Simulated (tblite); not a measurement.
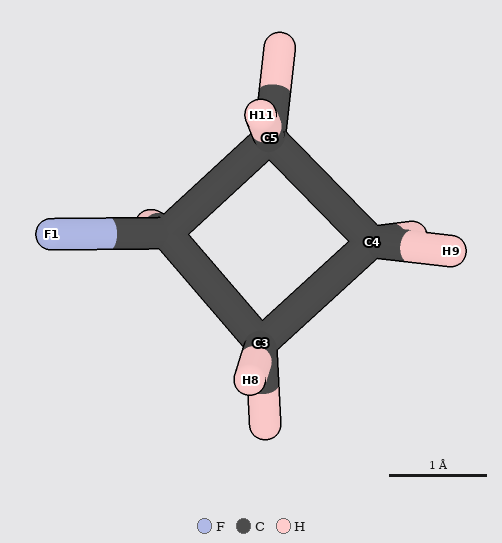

Figure 1. The starting structure (stick view, seen on its broad side; atoms are numbered from 1 in the order of the input). Bond lengths as drawn: C–C 1.53 to 1.55 Å, C–F 1.36 Å and C–H 1.08 to 1.11 Å.

## Geometry relaxation of C$_{4}$H$_{7}$F

C$_{4}$H$_{7}$F, computed with GFN2-xTB geometry optimisation, gas phase (tblite 0.8.0).

The input:
```
{"job": {"xc": "GFN2-xTB", "basis": "xTB", "kind": "relax"}, "charge": 0, "multiplicity": 1}
F      2.240800    -0.026000    -0.174500
C      0.994800    -0.018400     0.370300
C      0.010400    -1.062600    -0.183800
C     -1.094800     0.021900    -0.047500
C      0.026300     1.065100    -0.121900
H      1.047600    -0.054100     1.473700
H     -0.137000    -1.959200     0.408300
H      0.212800    -1.340600    -1.220600
H     -1.836900     0.042000    -0.833800
H     -1.607100    -0.006900     0.935900
H      0.237600     1.402000    -1.151800
H     -0.093200     1.936200     0.519800
```

The first line tells a small driver script what to run in tblite; the rest is the geometry in Å.

Run as:
```bash
OMP_NUM_THREADS=1 python <driver script> task.json out
```

What the program printed:
```
step      E/eV     max force
  0    -458.47248    0.780
  1    -458.50450    0.470
  2    -458.52954    0.315
  3    -458.53686    0.194
  4    -458.53935    0.137
  5    -458.54067    0.138
  6    -458.54224    0.116
  7    -458.54382    0.116
  8    -458.54563    0.163
  9    -458.54764    0.163
 10    -458.54984    0.170
 11    -458.55204    0.160
 12    -458.55405    0.119
 13    -458.55575    0.116
 14    -458.55710    0.100
 15    -458.55818    0.100
 16    -458.55928    0.106
 17    -458.56076    0.104
 18    -458.56300    0.188
 19    -458.56620    0.242
 20    -458.56988    0.213
 21    -458.57291    0.107
 22    -458.57445    0.080
 23    -458.57508    0.067
 24    -458.57548    0.059
 25    -458.57589    0.046
 26    -458.57623    0.040
 27    -458.57643    0.033
 28    -458.57649    0.018
 29    -458.57651    0.010
 30    -458.57652    0.008
 31    -458.57653    0.009
 32    -458.57654    0.008
 33    -458.57655    0.007
 34    -458.57655    0.004
 35    -458.57655    0.006
 36    -458.57656    0.003
 37    -458.57656    0.002
```

Trajectory as extended XYZ (Å, eV, eV/Å), 12 frames, from step=0 to step=37:
```
12
Properties=species:S:1:pos:R:3:forces:R:3 step=0 energy=-458.47248
F     2.2408   -0.0260   -0.1745    0.2880   0.0430   0.1290
C     0.9948   -0.0184    0.3703   -0.7040  -0.1290  -0.3110
C     0.0104   -1.0626   -0.1838   -0.4810   0.0160   0.4650
C    -1.0948    0.0219   -0.0475    0.2050  -0.4130  -0.0480
C     0.0263    1.0651   -0.1219   -0.0780   0.5660   0.1740
H     1.0476   -0.0541    1.4737    0.3300   0.0260  -0.4310
H    -0.1370   -1.9592    0.4083    0.0890  -0.1700   0.0360
H     0.2128   -1.3406   -1.2206    0.0190   0.2080   0.2040
H    -1.8369    0.0420   -0.8338   -0.1360   0.0410  -0.1070
H    -1.6071   -0.0069    0.9359    0.4160   0.0240  -0.5720
H     0.2376    1.4020   -1.1518   -0.0350  -0.3050   0.4940
H    -0.0932    1.9362    0.5198    0.0890   0.0920  -0.0350
12
Properties=species:S:1:pos:R:3:forces:R:3 step=3 energy=-458.53686
F     2.2450   -0.0242   -0.1642   -0.1340   0.0070  -0.0180
C     0.9724   -0.0211    0.3562    0.1390   0.0130   0.0540
C    -0.0099   -1.0675   -0.1685    0.0840  -0.0420  -0.0210
C    -1.0916    0.0120   -0.0604   -0.1010   0.1250  -0.1090
C     0.0167    1.0778   -0.1104   -0.0530  -0.1180   0.0500
H     1.0688   -0.0522    1.4459    0.1370   0.0040  -0.0220
H    -0.1325   -1.9733    0.4141   -0.0060  -0.0850   0.0730
H     0.2118   -1.3266   -1.2025   -0.0110   0.0210   0.0340
H    -1.8429    0.0434   -0.8396   -0.0650   0.0000  -0.1340
H    -1.5850   -0.0061    0.9078   -0.0220  -0.0090   0.0390
H     0.2370    1.3868   -1.1286    0.0280   0.0010  -0.0120
H    -0.0885    1.9502    0.5241    0.0050   0.0830   0.0680
12
Properties=species:S:1:pos:R:3:forces:R:3 step=6 energy=-458.54224
F     2.2380   -0.0228   -0.1689    0.0200   0.0120  -0.1140
C     0.9743   -0.0211    0.3590   -0.0720  -0.0070   0.0240
C    -0.0094   -1.0699   -0.1647   -0.0640   0.0310   0.0340
C    -1.0982    0.0155   -0.0683    0.0200  -0.0730   0.0340
C     0.0134    1.0759   -0.1052    0.0160   0.0520  -0.0040
H     1.0860   -0.0518    1.4443    0.0810  -0.0030   0.0770
H    -0.1324   -1.9799    0.4200   -0.0080   0.0620  -0.0140
H     0.2118   -1.3240   -1.1986    0.0210  -0.0250   0.0090
H    -1.8490    0.0441   -0.8533    0.0440   0.0050  -0.0130
H    -1.5854   -0.0067    0.9051   -0.0680   0.0010  -0.0520
H     0.2397    1.3845   -1.1242    0.0250   0.0080   0.0340
H    -0.0876    1.9554    0.5287   -0.0140  -0.0640  -0.0140
12
Properties=species:S:1:pos:R:3:forces:R:3 step=10 energy=-458.54984
F     2.2199   -0.0176   -0.2091   -0.0600  -0.0100  -0.0050
C     0.9722   -0.0215    0.3709    0.0870   0.0070  -0.0650
C    -0.0168   -1.0673   -0.1536    0.0740  -0.0210  -0.0020
C    -1.1064    0.0128   -0.0763    0.0360   0.0730   0.0000
C     0.0091    1.0742   -0.0952   -0.0020  -0.0530   0.0370
H     1.1376   -0.0520    1.4561   -0.0560  -0.0020  -0.1600
H    -0.1378   -1.9753    0.4295   -0.0580  -0.0100   0.0480
H     0.2179   -1.3269   -1.1853    0.0160  -0.0050   0.0570
H    -1.8424    0.0456   -0.8784    0.0910  -0.0120   0.0520
H    -1.6116   -0.0075    0.8872   -0.0750   0.0060  -0.0430
H     0.2529    1.3847   -1.1094    0.0050   0.0060   0.0250
H    -0.0932    1.9501    0.5375   -0.0580   0.0210   0.0560
12
Properties=species:S:1:pos:R:3:forces:R:3 step=13 energy=-458.55575
F     2.2027   -0.0147   -0.2468    0.0880  -0.0130  -0.0310
C     0.9767   -0.0216    0.3694    0.0190   0.0090  -0.0410
C    -0.0170   -1.0668   -0.1417    0.0130  -0.0300   0.0210
C    -1.1049    0.0147   -0.0789   -0.0220  -0.0140   0.0040
C     0.0073    1.0720   -0.0823    0.0300   0.0610   0.0100
H     1.1710   -0.0527    1.4450   -0.0380  -0.0080  -0.0120
H    -0.1510   -1.9700    0.4438   -0.0170  -0.0310   0.0840
H     0.2262   -1.3320   -1.1673   -0.0030  -0.0490  -0.0360
H    -1.8218    0.0455   -0.8916   -0.0150   0.0030  -0.1150
H    -1.6451   -0.0068    0.8640   -0.0020   0.0070   0.0500
H     0.2639    1.3865   -1.0918   -0.0390   0.0490  -0.0050
H    -0.1067    1.9452    0.5521   -0.0140   0.0160   0.0710
12
Properties=species:S:1:pos:R:3:forces:R:3 step=16 energy=-458.55928
F     2.2015   -0.0148   -0.2725    0.0000  -0.0060   0.0230
C     0.9830   -0.0208    0.3629   -0.0300  -0.0130   0.0030
C    -0.0162   -1.0701   -0.1332   -0.0450   0.0180  -0.0200
C    -1.1063    0.0152   -0.0816    0.0100  -0.0180  -0.0320
C     0.0079    1.0757   -0.0732   -0.0360  -0.0180  -0.0220
H     1.1869   -0.0541    1.4351    0.0210   0.0000   0.0270
H    -0.1604   -1.9689    0.4634    0.0450   0.0750   0.0080
H     0.2296   -1.3426   -1.1583   -0.0480  -0.0710   0.0300
H    -1.8083    0.0456   -0.9122    0.0430   0.0030   0.0020
H    -1.6647   -0.0053    0.8540    0.0560   0.0030  -0.0450
H     0.2645    1.3957   -1.0811   -0.0580   0.0880   0.0130
H    -0.1162    1.9436    0.5708    0.0410  -0.0600   0.0140
12
Properties=species:S:1:pos:R:3:forces:R:3 step=20 energy=-458.56988
F     2.1979   -0.0195   -0.3291   -0.1930   0.0100   0.0890
C     0.9924   -0.0218    0.3419    0.0260   0.0280   0.0230
C    -0.0224   -1.0749   -0.1178    0.1150  -0.0100  -0.0110
C    -1.1050    0.0136   -0.1028    0.0330   0.0870  -0.0480
C     0.0022    1.0813   -0.0575    0.0560  -0.0480  -0.0040
H     1.2300   -0.0579    1.4114    0.0150   0.0250  -0.1020
H    -0.1685   -1.9362    0.5291    0.0220   0.0050   0.0050
H     0.2161   -1.4097   -1.1258   -0.0390  -0.0290   0.0270
H    -1.7559    0.0466   -0.9733   -0.0600  -0.0060   0.0840
H    -1.6962    0.0000    0.8112   -0.0300  -0.0250  -0.0850
H     0.2362    1.4664   -1.0478    0.0240   0.0210   0.0280
H    -0.1256    1.9114    0.6345    0.0300  -0.0570  -0.0050
12
Properties=species:S:1:pos:R:3:forces:R:3 step=23 energy=-458.57508
F     2.1667   -0.0182   -0.3944    0.0240   0.0180  -0.0270
C     0.9994   -0.0206    0.3304   -0.0050   0.0000  -0.0130
C    -0.0231   -1.0783   -0.0961   -0.0160  -0.0070   0.0020
C    -1.1023    0.0166   -0.1262   -0.0060  -0.0210  -0.0030
C     0.0005    1.0829   -0.0364    0.0000   0.0160  -0.0050
H     1.2960   -0.0579    1.3822   -0.0350   0.0290   0.0050
H    -0.1796   -1.9083    0.5876    0.0130  -0.0010   0.0170
H     0.2091   -1.4641   -1.0858    0.0040  -0.0160  -0.0030
H    -1.7130    0.0477   -1.0242   -0.0550   0.0030   0.0190
H    -1.7448    0.0014    0.7513   -0.0070  -0.0140  -0.0250
H     0.2294    1.5194   -1.0055    0.0670   0.0050   0.0040
H    -0.1373    1.8787    0.6909    0.0170  -0.0120   0.0290
12
Properties=species:S:1:pos:R:3:forces:R:3 step=26 energy=-458.57623
F     2.1594   -0.0153   -0.4155    0.0200   0.0080  -0.0120
C     1.0013   -0.0201    0.3245   -0.0090  -0.0070  -0.0140
C    -0.0241   -1.0804   -0.0904   -0.0110   0.0050  -0.0100
C    -1.1017    0.0161   -0.1342   -0.0100   0.0030  -0.0080
C     0.0002    1.0845   -0.0313   -0.0150  -0.0130  -0.0050
H     1.3089   -0.0535    1.3727   -0.0120   0.0090   0.0140
H    -0.1805   -1.8996    0.6073    0.0030   0.0150   0.0000
H     0.2069   -1.4832   -1.0739    0.0050  -0.0080   0.0050
H    -1.7081    0.0482   -1.0353   -0.0040  -0.0020  -0.0220
H    -1.7597   -0.0002    0.7305    0.0060  -0.0020   0.0390
H     0.2365    1.5365   -0.9920    0.0230   0.0020   0.0150
H    -0.1379    1.8665    0.7115    0.0030  -0.0120  -0.0020
12
Properties=species:S:1:pos:R:3:forces:R:3 step=30 energy=-458.57652
F     2.1646   -0.0144   -0.4056   -0.0040   0.0030   0.0010
C     0.9998   -0.0203    0.3246   -0.0010   0.0000   0.0000
C    -0.0241   -1.0799   -0.0948   -0.0020  -0.0010  -0.0020
C    -1.1030    0.0160   -0.1323    0.0010  -0.0030   0.0010
C     0.0003    1.0836   -0.0354   -0.0020   0.0020   0.0000
H     1.2965   -0.0519    1.3766    0.0020  -0.0020  -0.0040
H    -0.1776   -1.9014    0.6006   -0.0050   0.0030   0.0000
H     0.2070   -1.4792   -1.0796    0.0020  -0.0020   0.0010
H    -1.7166    0.0478   -1.0292    0.0020  -0.0010   0.0040
H    -1.7511   -0.0011    0.7410    0.0080   0.0020  -0.0020
H     0.2400    1.5320   -0.9967    0.0050   0.0000   0.0010
H    -0.1348    1.8681    0.7048   -0.0060   0.0000   0.0000
12
Properties=species:S:1:pos:R:3:forces:R:3 step=33 energy=-458.57655
F     2.1624   -0.0137   -0.4101    0.0010   0.0010  -0.0040
C     1.0000   -0.0204    0.3237    0.0010   0.0000   0.0010
C    -0.0246   -1.0802   -0.0937    0.0010   0.0000   0.0000
C    -1.1030    0.0160   -0.1338    0.0040   0.0000  -0.0030
C    -0.0001    1.0837   -0.0340    0.0000   0.0010  -0.0010
H     1.3008   -0.0520    1.3742   -0.0010  -0.0030   0.0060
H    -0.1792   -1.8991    0.6043   -0.0030  -0.0010   0.0010
H     0.2073   -1.4829   -1.0769   -0.0010  -0.0010   0.0000
H    -1.7138    0.0477   -1.0323   -0.0020   0.0000   0.0020
H    -1.7532   -0.0008    0.7379    0.0050   0.0000  -0.0010
H     0.2412    1.5350   -0.9935    0.0000   0.0010  -0.0020
H    -0.1365    1.8660    0.7083   -0.0040   0.0010   0.0010
12
Properties=species:S:1:pos:R:3:forces:R:3 step=37 energy=-458.57656
F     2.1626   -0.0132   -0.4096    0.0000   0.0000   0.0010
C     1.0000   -0.0203    0.3240    0.0000   0.0000   0.0000
C    -0.0244   -1.0802   -0.0941    0.0000   0.0010   0.0000
C    -1.1026    0.0160   -0.1339    0.0000   0.0010   0.0000
C     0.0000    1.0838   -0.0344    0.0010  -0.0010   0.0000
H     1.2999   -0.0526    1.3749    0.0010  -0.0010  -0.0010
H    -0.1799   -1.8992    0.6037    0.0000   0.0000   0.0000
H     0.2074   -1.4827   -1.0774    0.0010  -0.0010   0.0000
H    -1.7147    0.0475   -1.0315   -0.0020   0.0000   0.0000
H    -1.7514   -0.0006    0.7387   -0.0010   0.0000   0.0000
H     0.2416    1.5346   -0.9941    0.0000   0.0010   0.0000
H    -0.1373    1.8663    0.7076    0.0000   0.0000  -0.0010
```

Results in brief:

| quantity | value |
| --- | --- |
| outcome | converged |
| total energy | −458.5766 eV |
| hardware | 1 CPU thread, shared host |
| peak memory | 0.18 GiB |

Time and hardware: the GFN2-xTB geometry optimisation behind this (12 atoms in its input) needed 0.15 s (wall time) on one thread of Intel Xeon Platinum 8488C. The machine was shared with other jobs, which can slow a run.
